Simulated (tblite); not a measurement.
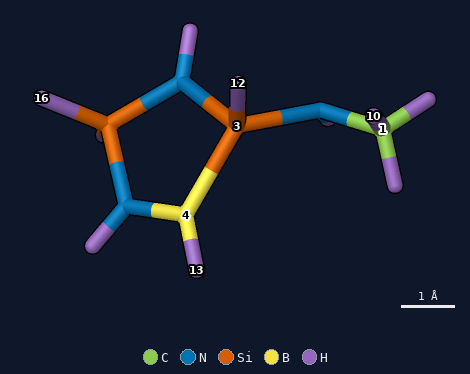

Figure 1. The structure as given in the input (stick view, seen at a tilt; atoms are numbered from 1 in the order of the input).

## Relaxed scan of CH10BN3Si2

- system: CH10BN3Si2
- method: GFN2-xTB relaxed scan under a harmonic restraint, gas phase (tblite 0.8.0)

Input file:
```
{"job": {"xc": "GFN2-xTB", "basis": "xTB", "coordinate": [["t", [16, 5, 2, 6], 0.3333333333333333], ["t", [5, 2, 16, 6], 0.3333333333333333], ["t", [2, 16, 5, 6], 0.3333333333333333]], "kind": "drive"}, "charge": 0, "multiplicity": 1}
C      2.952154     0.294894     0.174635
N      1.597590     0.778937     0.257877
Si     0.266686    -0.317358     0.477837
B     -0.634318    -1.339063    -0.935293
N     -1.949959    -0.901987    -1.049888
Si    -2.562397     0.386328    -0.029240
N     -1.103818     0.751642     0.774979
H      3.655488     1.100433     0.396027
H      3.202710    -0.122083    -0.808474
H      3.079588    -0.491006     0.915287
H      1.446452     1.552414    -0.374437
H      0.613941    -0.949591     1.775213
H     -0.255383    -2.199949    -1.643917
H     -2.583821    -1.309755    -1.720105
H     -3.051491     1.472239    -0.887219
H     -3.623134    -0.164484     0.822370
H     -1.057286     1.470418     1.474285
```

The first line tells a small driver script what to run in tblite; the rest is the geometry in Å.

Run on 1 CPU thread, shared host.

Launched with:
```bash
OMP_NUM_THREADS=1 python <driver script> task.json out
```

What the program printed:
```
point  coordinate     E/eV
  0     -3.400     -566.08163
  1     -2.300     -566.08117
  2     -1.200     -566.08062
  3     -0.100     -566.07981
  4      0.900     -566.07913
  5      2.100     -566.07782
  6      3.100     -566.07632
  7      4.200     -566.07476
```

Key numbers:

- outcome: converged
- peak memory: 0.19 GiB

The tblite run behind this (17 atoms in its input) took 0.4 s (wall time) on one thread of Intel Xeon 6975P-C. The machine was shared, so the time is rough.
